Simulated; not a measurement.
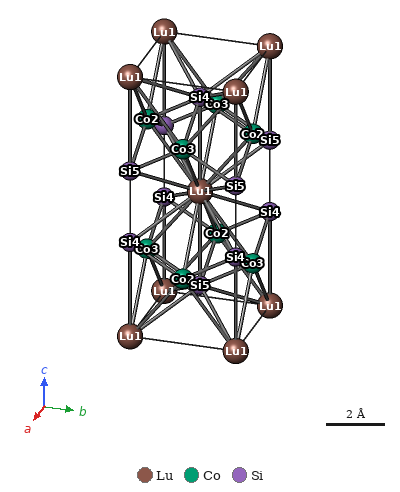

Figure 1. The starting structure (ball-and-stick view of the cell 2 times as large as that of the calculation, set on its symmetry axes, seen at an oblique angle; atoms are numbered from 1 in the order of the input). An atom can appear more than once, as a periodic image.

**Geometry relaxation, with input and output: LuCo₂Si₂ (part 1 of 2)**

The run: geometry relaxation of LuCo₂Si₂ (I4/mmm, 5 atoms in the cell). Method and program: DFT PBE, scalar-relativistic, plane waves, PAW, no spin polarisation.

The structure was built on a prototype by a generator; it need not be a known phase. It belongs to a series of runs on one base structure; here: La -> Lu on all its sites, cell and atoms relaxed. Figures and captions count atoms from 1; the log counts them from 0 in places.

The input:
```yaml
crystal:
  lattice:
    - [-1.9436188117, 1.9436188117, 5.0276934595]
    - [1.9436188117, -1.9436188117, 5.0276934595]
    - [1.9436188117, 1.9436188117, -5.0276934595]
  atoms:
    - { symbol: Lu, position: [0.0, 0.0, 0.0] }
    - { symbol: Co, position: [0.75, 0.25, 0.5] }
    - { symbol: Co, position: [0.25, 0.75, 0.5] }
    - { symbol: Si, position: [0.3622214847, 0.3622214847, 0.0] }
    - { symbol: Si, position: [0.6377785153, 0.6377785153, 0.0] }
basis:
  ecutwfc: 420
kpoints:
  mp_grid: { grid: [8, 8, 8] }
hamiltonian:
  xc: pbe
scf:
  occupations: { method: gaussian, width: 0.1 }
output:
  forces: true
  stress: true
  eigenvalues: true
relax:
  adjacent_minimum: "off"
  f_tol: 0.05
  max_steps: 50
  cell: { stress_tol: 0.5 }
```

Command:
```bash
dft run input.yaml --threads 8 --pin off --max-ram 14336MiB --backend cpu --events-out ev --progress --plain --runs-dir out
```

Log:
```
basis.fft_grid_basis auto: the FFT boxes are laid along the combinations [[1, 0, 1], [0, 1, 1], [0, 0, 1]] of the cell's own vectors, 3.887, 3.887 and 5.730 Å long. The dense box has 27×27×40 points. Along the cell's own vectors, as sized, it would have 40×40×40, 2.19 times as many. Of the 16 symmetry operations that the crystal satisfies within crystal.symmetry.tolerance (time reversal apart; of a slab, those that keep its plane) the dense box along the cell's own vectors carries 16, and the one as laid loses 12 of those. basis.fft_grid_basis: typed keeps the cell's own vectors: state it where this run's energies or levels are differenced outside the engine with another run's, or held beside a run that keeps those vectors.
Engine: dft, aarch64-unknown-linux-gnu
Pseudopotentials: kind: paw
Pseudopotential: Lu, paw, valence charge 25, recommended cutoff 420 eV (normal), Lu.paw
Pseudopotential: Co, paw, valence charge 17, recommended cutoff 420 eV (normal), Co.paw
Pseudopotential: Si, paw, valence charge 4, recommended cutoff 420 eV (normal), Si.paw
Functional definition: PBE
  parameter kappa = 0.804
  parameter beta = 0.06672455060314922
  exchange = pbe_x(kappa = kappa, mu = beta*pi^2/3)
  correlation = pbe_c(beta = beta)
Crystal: 5 atoms, lattice volume = 75.972 Å³
Basis set: ecut = 420 eV, 1485 PW (Γ), FFT grids on a1+a3, a2+a3, a3, exchange–correlation on 54×54×80 points (8 copies of the dense FFT grid, shifted against one another)
Bands: 41, of which v1, the nominal top of the filled ones, is band 34 counted from 1 (33 counted from 0)
Symmetry: 16 space group operations
Space group: I4/mmm (ITA 139), of the structure as read, at distance tolerance 4.2e-5 Å
k-points: 59 of 512
Non-local potential: Lu, projectors of the file, l = 0: 3, l = 1: 2, l = 2: 2, l = 3: 3
Non-local potential: Co, projectors of the file, l = 0: 3, l = 1: 2, l = 2: 3, l = 3: 1
Non-local potential: Si, projectors of the file, l = 0: 2, l = 1: 2, l = 2: 2
PAW form: soft (Blöchl's): semilocal exchange-correlation on the pseudo side does not see the compensation charge
PAW one-centre angular grid: Lu, 590 points (default); XC on 64 Gauss nodes
PAW one-centre angular grid: Co, 590 points (default); XC on 64 Gauss nodes
PAW one-centre angular grid: Si, 110 points (default); XC on 64 Gauss nodes
Initial density: superposition of atomic densities (neutral atoms: chi_scale 0, normalization atom), corrected by the library's trained network
Initial wavefunctions: pseudopotential atomic-orbital guess
Functional: x = pbe(κ = 0.804, μ = 0.2195149727645171), c = pbe(β = 0.06672455060314922)
SCF iter   1: F=—  HF=-26260.121264 eV  |F-HF|=—  |Δ(HF+E_count)|=         —  Δρ=6.78e-3  dr2=3.99e-2  ethr=1.77e-3  ⟨swp⟩=6.7  Hψ=11494  notcnv=0  defer=1
preconditioner: auto → Kerker (q_TF=auto, 2.672 Å⁻¹)  [metal: Δε(μ)=0.064 eV  Ē_g=9.559 eV  σ=0.100 eV  W_gap=0.35  n_scr=32 (ndim 8)  ℏωp=29.8 eV  f_vac=0.000  D(μ)=2.67/eV (n_scr^D=24)]
SCF iter   2: F=—  HF=-26260.113620 eV  |F-HF|=—  |Δ(HF+E_count)|=   7.64e-3  Δρ=2.74e-3  dr2=1.27e-2  ethr=5.96e-5  ⟨swp⟩=2.1  Hψ=4916  notcnv=0  defer=12
SCF iter   3: F=—  HF=-26260.111928 eV  |F-HF|=—  |Δ(HF+E_count)|=   1.69e-3  Δρ=7.59e-4  dr2=2.06e-3  ethr=1.89e-5  ⟨swp⟩=1.5  Hψ=2472  notcnv=0  defer=12
SCF iter   4: F=—  HF=-26260.111912 eV  |F-HF|=—  |Δ(HF+E_count)|=   1.53e-5  Δρ=4.03e-4  dr2=9.22e-5  ethr=3.08e-6  ⟨swp⟩=2.0  Hψ=3655  notcnv=0  defer=12
SCF iter   5: F=—  HF=-26260.111755 eV  |F-HF|=—  |Δ(HF+E_count)|=   1.57e-4  Δρ=2.66e-4  dr2=5.40e-5  ethr=1.38e-7  ⟨swp⟩=3.0  Hψ=4681  notcnv=0  defer=12
SCF iter   6: F=—  HF=-26260.111752 eV  |F-HF|=—  |Δ(HF+E_count)|=   3.31e-6  Δρ=9.55e-5  dr2=8.20e-6  ethr=8.06e-8  ⟨swp⟩=2.1  Hψ=4039  notcnv=0  defer=12
SCF iter   7: F=—  HF=-26260.111750 eV  |F-HF|=—  |Δ(HF+E_count)|=   1.70e-6  Δρ=5.56e-5  dr2=2.38e-6  ethr=1.22e-8  ⟨swp⟩=2.0  Hψ=3934  notcnv=0  defer=12
SCF iter   8: F=—  HF=-26260.111750 eV  |F-HF|=—  |Δ(HF+E_count)|=   2.42e-7  Δρ=1.20e-5  dr2=2.33e-7  ethr=3.56e-9  ⟨swp⟩=2.2  Hψ=3627  notcnv=0  defer=12
SCF iter   9: F=-26260.111750 eV  HF=-26260.111750 eV  |F-HF|=1.88e-8  |Δ(HF+E_count)|=   6.39e-8  Δρ=5.05e-6  dr2=2.31e-8  ethr=1.49e-10  ⟨swp⟩=12.2  Hψ=15329  notcnv=0
SCF 1 converged in 9 iterations: F = -26260.111750 eV  dr2 = 2.31e-8
  greatest PAW one-centre occupation: 1.000 electrons in one spin orbital (limit 2), on the Co atom at site 2 (counted from 0), in its partial waves of l = 1
relax step   1: F+E_penalty+E_count = -26260.11175004 eV  Δ(F+E_penalty+E_count) = +0.000e0 eV  max|allowed force component| = 1.267e0 eV/Å  Δτ_max = 0.0000 Å  P = -5.776 GPa  Ω = 75.972 Å³  (9 SCF iters, dr2 threshold 1.00e-7 eV, accepted)
Crystal: 5 atoms, lattice volume = 69.538 Å³
Basis set: ecut = 420 eV, 1323 PW (Γ), FFT grids on a1+a3, a2+a3, a3, exchange–correlation on 54×54×80 points (8 copies of the dense FFT grid, shifted against one another)
Initial density: handed on by an earlier stage of this run
Initial wavefunctions: those handed on with the density
iter 1 solved again at ethr=1.40e-3 eV; its pass at ethr=3.10e-3 eV (dr2=9.41e-1 eV) is discarded
SCF iter   1: F=—  HF=-26260.462086 eV  |F-HF|=—  |Δ(HF+E_count)|=         —  Δρ=3.81e-2  dr2=9.48e-1  ethr=1.40e-3  ⟨swp⟩=1.5  Hψ=17325  notcnv=0
preconditioner: auto → Kerker (q_TF=auto, 2.711 Å⁻¹)  [metal: Δε(μ)=0.018 eV  Ē_g=9.735 eV  σ=0.100 eV  W_gap=0.10  n_scr=32 (ndim 8)  ℏωp=31.2 eV  f_vac=0.000  D(μ)=2.31/eV (n_scr^D=14)]
SCF iter   2: F=—  HF=-26260.392063 eV  |F-HF|=—  |Δ(HF+E_count)|=   7.00e-2  Δρ=1.65e-2  dr2=2.25e-1  ethr=1.40e-3  ⟨swp⟩=2.1  Hψ=2854  notcnv=0
SCF iter   3: F=—  HF=-26260.380987 eV  |F-HF|=—  |Δ(HF+E_count)|=   1.11e-2  Δρ=5.51e-3  dr2=1.08e-2  ethr=3.36e-4  ⟨swp⟩=2.0  Hψ=3180  notcnv=0
SCF iter   4: F=—  HF=-26260.384366 eV  |F-HF|=—  |Δ(HF+E_count)|=   3.38e-3  Δρ=3.64e-3  dr2=9.66e-3  ethr=1.61e-5  ⟨swp⟩=3.0  Hψ=6621  notcnv=0  defer=56
SCF iter   5: F=—  HF=-26260.379858 eV  |F-HF|=—  |Δ(HF+E_count)|=   4.51e-3  Δρ=3.41e-3  dr2=5.17e-3  ethr=1.44e-5  ⟨swp⟩=3.0  Hψ=4353  notcnv=0  defer=56
SCF iter   6: F=—  HF=-26260.379198 eV  |F-HF|=—  |Δ(HF+E_count)|=   6.60e-4  Δρ=1.23e-3  dr2=6.53e-4  ethr=7.71e-6  ⟨swp⟩=2.4  Hψ=5158  notcnv=0  defer=9
SCF iter   7: F=—  HF=-26260.379094 eV  |F-HF|=—  |Δ(HF+E_count)|=   1.04e-4  Δρ=3.05e-4  dr2=5.12e-5  ethr=9.75e-7  ⟨swp⟩=2.6  Hψ=4583  notcnv=0  defer=9
SCF iter   8: F=—  HF=-26260.379080 eV  |F-HF|=—  |Δ(HF+E_count)|=   1.39e-5  Δρ=2.45e-4  dr2=2.80e-5  ethr=7.64e-8  ⟨swp⟩=2.4  Hψ=4331  notcnv=0  defer=9
SCF iter   9: F=—  HF=-26260.379078 eV  |F-HF|=—  |Δ(HF+E_count)|=   2.57e-6  Δρ=6.57e-5  dr2=1.73e-6  ethr=4.17e-8  ⟨swp⟩=2.1  Hψ=3016  notcnv=0  defer=9
SCF iter  10: F=-26260.379078 eV  HF=-26260.379078 eV  |F-HF|=1.41e-7  |Δ(HF+E_count)|=   4.45e-8  Δρ=2.01e-5  dr2=1.51e-7  ethr=7.46e-10  ⟨swp⟩=13.7  Hψ=17236  notcnv=0
SCF 2 converged in 10 iterations: F = -26260.379078 eV  dr2 = 1.51e-7
relax step   2: F+E_penalty+E_count = -26260.37907757 eV  Δ(F+E_penalty+E_count) = -2.673e-1 eV  max|allowed force component| = 6.921e-3 eV/Å  Δτ_max = 0.1216 Å  P = +3.532 GPa  Ω = 69.538 Å³  energy of the carried Pulay correction = +3.258e-3 eV  (10 SCF iters, dr2 threshold 5.00e-7 eV, accepted)
Crystal: 5 atoms, lattice volume = 71.122 Å³
Basis set: ecut = 420 eV, 1381 PW (Γ), FFT grids on a1+a3, a2+a3, a3, exchange–correlation on 54×54×80 points (8 copies of the dense FFT grid, shifted against one another)
iter 1 solved again at ethr=6.18e-5 eV; its pass at ethr=3.10e-3 eV (dr2=4.14e-2 eV) is discarded
SCF iter   1: F=—  HF=-26260.397051 eV  |F-HF|=—  |Δ(HF+E_count)|=         —  Δρ=8.19e-3  dr2=4.27e-2  ethr=6.18e-5  ⟨swp⟩=2.0  Hψ=14710  notcnv=0
preconditioner: auto → Kerker (q_TF=auto, 2.701 Å⁻¹)  [metal: Δε(μ)=0.049 eV  Ē_g=9.687 eV  σ=0.100 eV  W_gap=0.27  n_scr=32 (ndim 8)  ℏωp=30.8 eV  f_vac=0.000  D(μ)=2.15/eV (n_scr^D=14)]
SCF iter   2: F=—  HF=-26260.393567 eV  |F-HF|=—  |Δ(HF+E_count)|=   3.48e-3  Δρ=3.66e-3  dr2=1.01e-2  ethr=6.18e-5  ⟨swp⟩=1.0  Hψ=2419  notcnv=0
SCF iter   3: F=—  HF=-26260.393428 eV  |F-HF|=—  |Δ(HF+E_count)|=   1.39e-4  Δρ=1.87e-3  dr2=1.20e-3  ethr=1.51e-5  ⟨swp⟩=2.0  Hψ=3488  notcnv=0
SCF iter   4: F=—  HF=-26260.393214 eV  |F-HF|=—  |Δ(HF+E_count)|=   2.13e-4  Δρ=5.76e-4  dr2=1.99e-4  ethr=1.79e-6  ⟨swp⟩=2.5  Hψ=4679  notcnv=0
SCF iter   5: F=—  HF=-26260.393201 eV  |F-HF|=—  |Δ(HF+E_count)|=   1.33e-5  Δρ=8.78e-4  dr2=3.65e-4  ethr=2.97e-7  ⟨swp⟩=3.1  Hψ=5839  notcnv=0
SCF iter   6: F=—  HF=-26260.393156 eV  |F-HF|=—  |Δ(HF+E_count)|=   4.54e-5  Δρ=2.60e-4  dr2=2.97e-5  ethr=2.97e-7  ⟨swp⟩=2.8  Hψ=5007  notcnv=0
SCF iter   7: F=—  HF=-26260.393151 eV  |F-HF|=—  |Δ(HF+E_count)|=   5.09e-6  Δρ=2.48e-5  dr2=8.24e-7  ethr=4.43e-8  ⟨swp⟩=2.4  Hψ=4605  notcnv=0
SCF iter   8: F=—  HF=-26260.393150 eV  |F-HF|=—  |Δ(HF+E_count)|=   1.14e-7  Δρ=3.73e-5  dr2=6.24e-7  ethr=7.46e-10  ⟨swp⟩=10.3  Hψ=16167  notcnv=0
SCF iter   9: F=-26260.393150 eV  HF=-26260.393150 eV  |F-HF|=2.61e-7  |Δ(HF+E_count)|=   3.23e-8  Δρ=2.45e-5  dr2=2.45e-7  ethr=7.46e-10  ⟨swp⟩=5.4  Hψ=10202  notcnv=0
SCF 3 converged in 9 iterations: F = -26260.393150 eV  dr2 = 2.45e-7
relax step   3: F+E_penalty+E_count = -26260.39315015 eV  Δ(F+E_penalty+E_count) = -1.407e-2 eV  max|allowed force component| = 2.419e-1 eV/Å  Δτ_max = 0.0166 Å  P = +0.191 GPa  Ω = 71.122 Å³  energy of the carried Pulay correction = +2.430e-3 eV  (9 SCF iters, dr2 threshold 5.00e-7 eV, accepted)
Crystal: 5 atoms, lattice volume = 71.328 Å³
Basis set: ecut = 420 eV, 1397 PW (Γ), FFT grids on a1+a3, a2+a3, a3, exchange–correlation on 54×54×80 points (8 copies of the dense FFT grid, shifted against one another)
iter 1 solved again at ethr=3.87e-6 eV; its pass at ethr=3.10e-3 eV (dr2=2.60e-3 eV) is discarded
SCF iter   1: F=—  HF=-26260.395766 eV  |F-HF|=—  |Δ(HF+E_count)|=         —  Δρ=1.45e-3  dr2=2.72e-3  ethr=3.87e-6  ⟨swp⟩=3.0  Hψ=14348  notcnv=0
preconditioner: auto → Kerker (q_TF=auto, 2.700 Å⁻¹)  [metal: Δε(μ)=0.031 eV  Ē_g=9.653 eV  σ=0.100 eV  W_gap=0.17  n_scr=32 (ndim 8)  ℏωp=30.8 eV  f_vac=0.000  D(μ)=2.14/eV (n_scr^D=14)]
SCF iter   2: F=—  HF=-26260.395388 eV  |F-HF|=—  |Δ(HF+E_count)|=   3.77e-4  Δρ=9.35e-4  dr2=1.45e-3  ethr=3.87e-6  ⟨swp⟩=1.2  Hψ=2437  notcnv=0
SCF iter   3: F=—  HF=-26260.395091 eV  |F-HF|=—  |Δ(HF+E_count)|=   2.98e-4  Δρ=2.11e-4  dr2=2.67e-5  ethr=2.17e-6  ⟨swp⟩=2.0  Hψ=4176  notcnv=0
SCF iter   4: F=—  HF=-26260.395073 eV  |F-HF|=—  |Δ(HF+E_count)|=   1.73e-5  Δρ=9.03e-5  dr2=3.14e-6  ethr=3.98e-8  ⟨swp⟩=3.1  Hψ=5585  notcnv=0
SCF iter   5: F=—  HF=-26260.395073 eV  |F-HF|=—  |Δ(HF+E_count)|=   1.80e-8  Δρ=2.48e-5  dr2=8.06e-7  ethr=4.69e-9  ⟨swp⟩=2.3  Hψ=4439  notcnv=0
SCF iter   6: F=—  HF=-26260.395073 eV  |F-HF|=—  |Δ(HF+E_count)|=   4.18e-8  Δρ=1.96e-5  dr2=1.78e-7  ethr=7.46e-10  ⟨swp⟩=10.2  Hψ=15623  notcnv=0
SCF iter   7: F=-26260.395073 eV  HF=-26260.395073 eV  |F-HF|=4.98e-8  |Δ(HF+E_count)|=   2.32e-7  Δρ=4.80e-6  dr2=2.69e-8  ethr=2.65e-10  ⟨swp⟩=7.3  Hψ=11789  notcnv=0
SCF 4 converged in 7 iterations: F = -26260.395073 eV  dr2 = 2.69e-8
relax step   4: F+E_penalty+E_count = -26260.39507308 eV  Δ(F+E_penalty+E_count) = -1.923e-3 eV  max|allowed force component| = 1.564e-1 eV/Å  Δτ_max = 0.0196 Å  P = -0.709 GPa  Ω = 71.328 Å³  energy of the carried Pulay correction = +2.323e-3 eV  (7 SCF iters, dr2 threshold 5.00e-7 eV, accepted)
Crystal: 5 atoms, lattice volume = 71.082 Å³
iter 1 solved again at ethr=4.77e-7 eV; its pass at ethr=3.10e-3 eV (dr2=3.19e-4 eV) is discarded
SCF iter   1: F=—  HF=-26260.396974 eV  |F-HF|=—  |Δ(HF+E_count)|=         —  Δρ=7.69e-4  dr2=3.46e-4  ethr=4.77e-7  ⟨swp⟩=3.1  Hψ=13840  notcnv=0
preconditioner: auto → Kerker (q_TF=auto, 2.702 Å⁻¹)  [metal: Δε(μ)=0.037 eV  Ē_g=9.671 eV  σ=0.100 eV  W_gap=0.20  n_scr=32 (ndim 8)  ℏωp=30.8 eV  f_vac=0.000  D(μ)=2.12/eV (n_scr^D=14)]
SCF iter   2: F=—  HF=-26260.396892 eV  |F-HF|=—  |Δ(HF+E_count)|=   8.12e-5  Δρ=3.25e-4  dr2=1.42e-4  ethr=4.77e-7  ⟨swp⟩=2.1  Hψ=3354  notcnv=0
SCF iter   3: F=—  HF=-26260.396862 eV  |F-HF|=—  |Δ(HF+E_count)|=   3.05e-5  Δρ=1.43e-4  dr2=3.42e-5  ethr=2.12e-7  ⟨swp⟩=2.1  Hψ=3942  notcnv=0
SCF iter   4: F=—  HF=-26260.396864 eV  |F-HF|=—  |Δ(HF+E_count)|=   1.93e-6  Δρ=1.02e-4  dr2=5.27e-6  ethr=5.11e-8  ⟨swp⟩=3.0  Hψ=4694  notcnv=0
SCF iter   5: F=—  HF=-26260.396855 eV  |F-HF|=—  |Δ(HF+E_count)|=   8.75e-6  Δρ=2.57e-5  dr2=5.80e-7  ethr=7.87e-9  ⟨swp⟩=3.2  Hψ=5146  notcnv=0
SCF iter   6: F=-26260.396855 eV  HF=-26260.396855 eV  |F-HF|=3.78e-8  |Δ(HF+E_count)|=   3.97e-9  Δρ=1.01e-5  dr2=8.37e-8  ethr=7.46e-10  ⟨swp⟩=9.8  Hψ=15443  notcnv=0
SCF 5 converged in 6 iterations: F = -26260.396855 eV  dr2 = 8.37e-8
relax step   5: F+E_penalty+E_count = -26260.39685497 eV  Δ(F+E_penalty+E_count) = -1.782e-3 eV  max|allowed force component| = 1.226e-3 eV/Å  Δτ_max = 0.0073 Å  P = -0.019 GPa  Ω = 71.082 Å³  energy of the carried Pulay correction = +2.450e-3 eV  (6 SCF iters, dr2 threshold 5.00e-7 eV, accepted)
Initial wavefunctions: pseudopotential atomic-orbital guess (no wavefunctions were taken with the density)
iter 1 solved again at ethr=1.30e-7 eV; its pass at ethr=3.10e-3 eV (dr2=8.73e-5 eV) is discarded
SCF iter   1: F=—  HF=-26260.394975 eV  |F-HF|=—  |Δ(HF+E_count)|=         —  Δρ=2.33e-4  dr2=4.71e-6  ethr=1.30e-7  ⟨swp⟩=4.8  Hψ=20888  notcnv=0
preconditioner: auto → Kerker (q_TF=auto, 2.702 Å⁻¹)  [metal: Δε(μ)=0.035 eV  Ē_g=9.670 eV  σ=0.100 eV  W_gap=0.19  n_scr=32 (ndim 8)  ℏωp=30.8 eV  f_vac=0.000  D(μ)=2.12/eV (n_scr^D=14)]
SCF iter   2: F=—  HF=-26260.394965 eV  |F-HF|=—  |Δ(HF+E_count)|=   1.04e-5  Δρ=1.23e-4  dr2=1.86e-6  ethr=7.04e-9  ⟨swp⟩=2.2  Hψ=4273  notcnv=0
SCF iter   3: F=—  HF=-26260.394965 eV  |F-HF|=—  |Δ(HF+E_count)|=   6.78e-9  Δρ=4.81e-5  dr2=2.51e-7  ethr=2.78e-9  ⟨swp⟩=3.3  Hψ=4548  notcnv=0
SCF iter   4: F=—  HF=-26260.394965 eV  |F-HF|=—  |Δ(HF+E_count)|=   2.84e-7  Δρ=3.67e-6  dr2=2.09e-8  ethr=3.74e-10  ⟨swp⟩=3.0  Hψ=4961  notcnv=0
iter 5 did not close the SCF: its close was put off for the readings that it lacked (scf_convergence_deferred on its scf_iter line)
SCF iter   5: F=-26260.394965 eV  HF=-26260.394965 eV  |F-HF|=1.74e-9  |Δ(HF+E_count)|=   7.16e-9  Δρ=2.13e-6  dr2=2.61e-9  ethr=3.13e-11  ⟨swp⟩=2.2  Hψ=4383  notcnv=0
SCF iter   6: F=-26260.394965 eV  HF=-26260.394965 eV  |F-HF|=5.28e-10  |Δ(HF+E_count)|=  9.46e-11  Δρ=1.02e-6  dr2=4.45e-10  ethr=3.90e-12  ⟨swp⟩=5.2  Hψ=13441  notcnv=0
SCF 6 converged in 6 iterations: F = -26260.394965 eV  dr2 = 4.45e-10
  greatest PAW one-centre occupation: 1.000 electrons in one spin orbital (limit 2), on the Co atom at site 2 (counted from 0), in its partial waves of l = 0
relax step   6: F+E_penalty+E_count = -26260.39496459 eV  Δ(F+E_penalty+E_count) = +1.890e-3 eV  max|allowed force component| = 1.430e-3 eV/Å  Δτ_max = 0.0000 Å  P = -0.043 GPa  Ω = 71.082 Å³  stress off target by 4.74e-2 GPa  SCF on the basis re-selected at this cell (its energy is not comparable with the rows above)  (6 SCF iters)
```

Time and hardware: the PBE cell relaxation behind this (5 atoms in its input) needed 11 s of wall time on 8 threads of Arm Neoverse V2, with a peak memory of 0.6 GiB. The host was shared, and the program was a development build.
